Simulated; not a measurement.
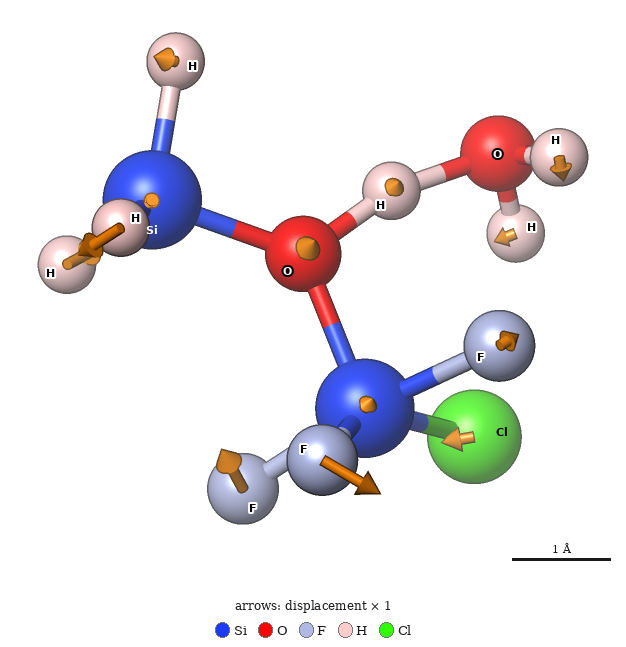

A constrained relaxation of Si2H6O2ClF3. The starting structure is drawn; orange arrows show the displacements, at their true length. The two geometries are superimposed by the best rigid fit.

A ball-and-stick model, seen at a tilt.

The reaction that was planned forms Si1–Cl8, H7–O10, O2–H9 and breaks Si1–O2, H7–Cl8, H9–O10 (atoms numbered from 1 in input order).

The calculation used RKS PBE0-D4/def2-SVP. Settings: held fixed: the distance between atoms 1 (Si) and 8 (Cl), the distance between atoms 7 (H) and 10 (O), the distance between atoms 2 (O) and 9 (H), the distance between atoms 1 (Si) and 2 (O), the distance between atoms 7 (H) and 8 (Cl), the distance between atoms 9 (H) and 10 (O), counting from 1; force threshold 0.04 eV/Å; at most 150 steps.

### What happened in the run?

Over 9 geometry steps the energy falls by 33.4 kJ/mol. Largest force component left free by the constraints: 0.8 eV/Å at the start, 0.018 eV/Å at the end. The largest move after the best rigid fit is that of an F atom, 0.70 Å. By element the largest moves are F 0.70 Å, H 0.66 Å, O 0.37 Å, Cl 0.35 Å, Si 0.21 Å. Among the contacts that change: O–Si 1.662 → 1.733 Å, F–Si 1.633 → 1.668 Å, H–Si 1.463 → 1.490 Å, F–Si 1.669 → 1.681 Å. Among the angles between lasting bonds that change: F–Si–Cl 148.9° → 125.2°, O–Si–F 109.5° → 129.4°, O–Si–F 97.1° → 87.7°. The run took about 13 s of wall time on a shared GPU.

Hardware: one NVIDIA H100 GPU, with 4 threads of AMD EPYC 7R13. The host and GPU were shared with other jobs. The program was a development build.
